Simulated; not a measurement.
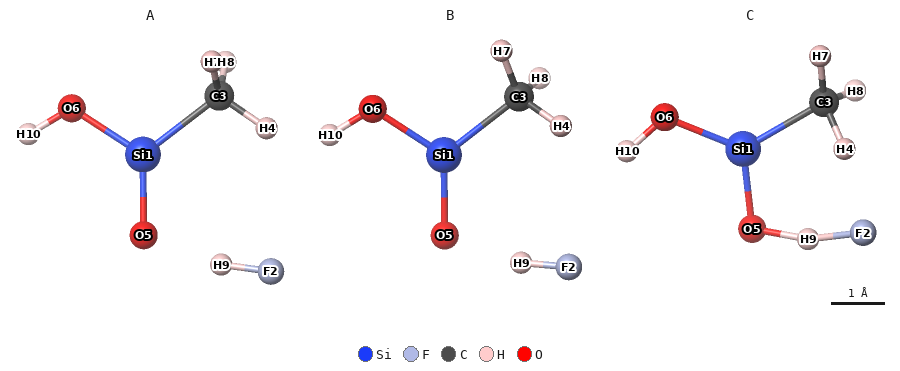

3 geometries from one relaxation of CH₅FO₂Si (started from a transition state, displaced along its imaginary mode), in shuffled order. A ball-and-stick model, seen face on.

These are results of an electronic-structure code, RKS PBE0-D4/def2-TZVP, not measurements. Set-up: force threshold 0.005 eV/Å; at most 200 steps.

> Order the frames from highest to lowest energy.

C, B, A. They are steps 0, 7, 28, at +1.043 eV, +0.033 eV relative to the last. The energy falls by 1.043 eV in 25 accepted moves (28 points after the start). The largest force component goes from 2.3 to 0.0036 eV/Å. The line search rejected the trial steps at points 3, 8, 19 of the run, counted from 0. The atom that moves furthest after the best rigid fit is F2 (0.79 Å). Largest moves by element: F 0.79 Å, H 0.78 Å, O 0.51 Å, Si 0.19 Å, C 0.15 Å. Among the contacts that change: Si1–H9 2.101 → 2.558 Å, O5–H9 1.147 → 1.579 Å, F2–H9 1.235 → 0.959 Å, C3–H4 1.045 → 1.091 Å. Bonds break, among them: O5–H9 (1.15 → 1.58 Å). Bond angles that change, for instance: Si1–C3–H4 88.9° → 108.6°, C3–Si1–O6 125.4° → 110.0°, C3–Si1–O5 114.9° → 126.8°. Among other motions, groups turn about Si1–C3 by about 40°.

The PBE0-D4/def2-TZVP run behind this (10 atoms in its input) took 84 s of wall time on 4 threads of Arm Neoverse V1. The command was `dft run in.yaml --threads 4 --pin off --events-out ev --progress --plain --max-ram 9574MiB`. The host was shared, so the time is rough. The program was a development build.
